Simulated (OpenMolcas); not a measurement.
**BF (SMILES [B]F): the energy, rung by rung**

The species is BF (2 atoms), meant as a singlet with charge 0. SMILES: `[B]F`. The coordinates come from a PBE0-D4/def2-TZVP relaxation.

```tsv
atom	x (Å)	y (Å)	z (Å)
B	0.0000	0.0000	-0.0094
F	0.0000	0.0000	1.2537
```

Each level gives the energy change with the B1–F2 bond stretched from 1.263 to 2.210 Å (eV). The values are calculated.

```
                    level                   kind     program  value (eV)  less FCI/STO-3G  CPU time (all runs)
   HF/STO-3G (restricted)           Hartree–Fock  OpenMolcas        7.96            +2.07                2.6 s
SVWN5/STO-3G (restricted)                    LDA  OpenMolcas        6.44            +0.55                4.8 s
  PBE/STO-3G (restricted)                    GGA  OpenMolcas        5.99            +0.10                4.6 s
 PBE0/STO-3G (restricted)          global hybrid  OpenMolcas        6.81            +0.92                5.1 s
  MP2/STO-3G (restricted)    perturbation theory  OpenMolcas        7.22            +1.33                2.7 s
    SC-NEVPT2(2,2)/STO-3G         multireference  OpenMolcas        7.20            +1.31                2.7 s
 CISD/STO-3G (restricted)  coupled cluster or CI  OpenMolcas        6.22            +0.33                2.9 s
               FCI/STO-3G     exact in the basis  OpenMolcas        5.89             0.00                3.3 s
```

FCI/STO-3G is exact within its basis and frozen core, so for wave-function methods in that basis the difference is their error; functionals converge differently with the basis, so for them it is only a difference. Spin-restricted single references rise too steeply as a bond breaks, Hartree–Fock most of all. The first shape isn't each level's own minimum. The values span 5.89 to 7.96 eV. All rows use very small basis sets, so even the best lies far from the true value. CPU times are rough (shared hosts): they show what a rung costs within a factor of a few.

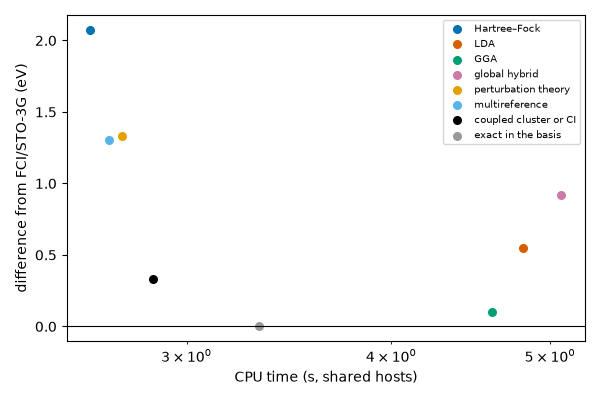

Difference from FCI/STO-3G against processor time, one point a level.

Cost: 16 timed runs behind this (inputs of 2 atoms) took 1.4 to 3.3 s of wall time each (median 1.6 s), on one thread of Arm Neoverse V2. Launch command of the longest: `pymolcas test.inp > test.log`. The machines were shared with other jobs, which can slow a run.
